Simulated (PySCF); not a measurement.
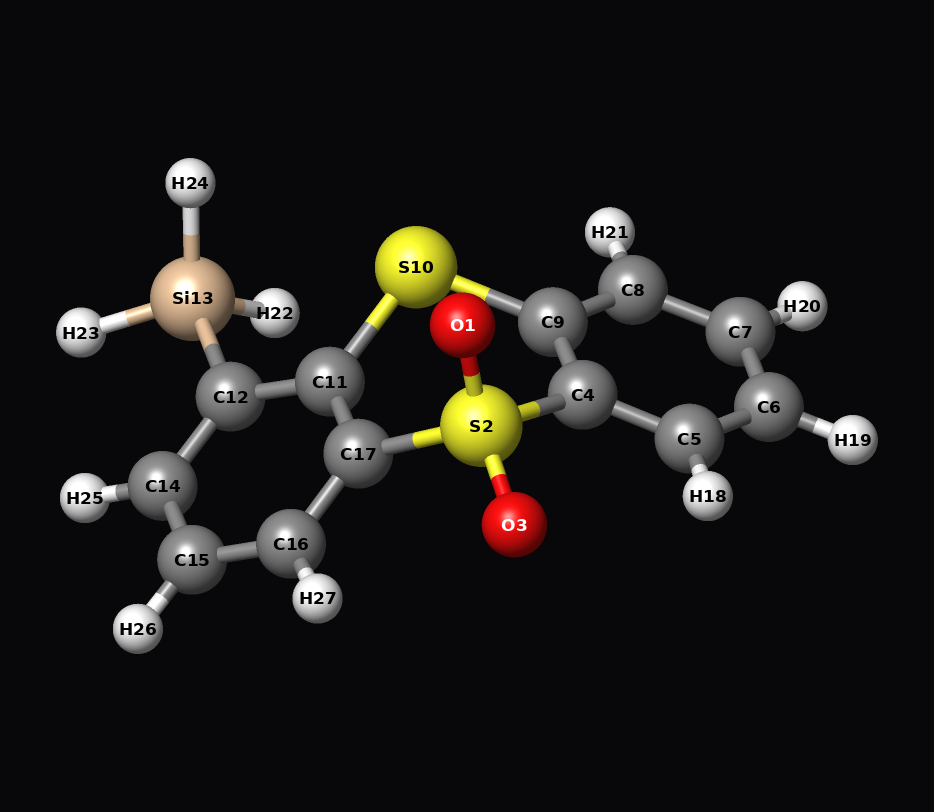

Every bond is drawn as one stick. The geometry was computed by an optimisation with GFN2-xTB. No frequency run is at hand to confirm it as a minimum. Level of theory: CAM-B3LYP/def2-SVP (PySCF 2.14.0).

List the Mayer bond orders of O1–S2, S2–O3, S2–C4, S2–C17, C4–C5, C4–C9, C5–C6, C6–C7, C7–C8, C8–C9, C9–S10, S10–C11, C11–C12, C11–C17, C12–Si13, C12–C14, C14–C15, C15–C16, C16–C17 (bonds between heavy atoms, one of each equivalent set).

```csv
bond,Mayer order,length (Å)
O1–S2,1.76,1.438
S2–O3,1.73,1.436
S2–C4,0.83,1.788
S2–C17,0.83,1.786
C4–C5,1.44,1.382
C4–C9,1.42,1.384
C5–C6,1.38,1.384
C6–C7,1.37,1.389
C7–C8,1.41,1.382
C8–C9,1.41,1.392
C9–S10,1.00,1.768
S10–C11,1.03,1.768
C11–C12,1.43,1.397
C11–C17,1.42,1.383
C12–Si13,0.91,1.891
C12–C14,1.41,1.389
C14–C15,1.36,1.387
C15–C16,1.37,1.383
C16–C17,1.44,1.382
```

The geometry is semi-empirical. Around Si such bond lengths and angles can be off by a tenth of an ångström or more and by several degrees, and values that hang on the shape move with them.

The PySCF run behind this (27 atoms in its input) needed 2.4 min on one thread of Arm Neoverse N1, with a peak memory of 0.62 GiB. The host was shared, so the time is rough.
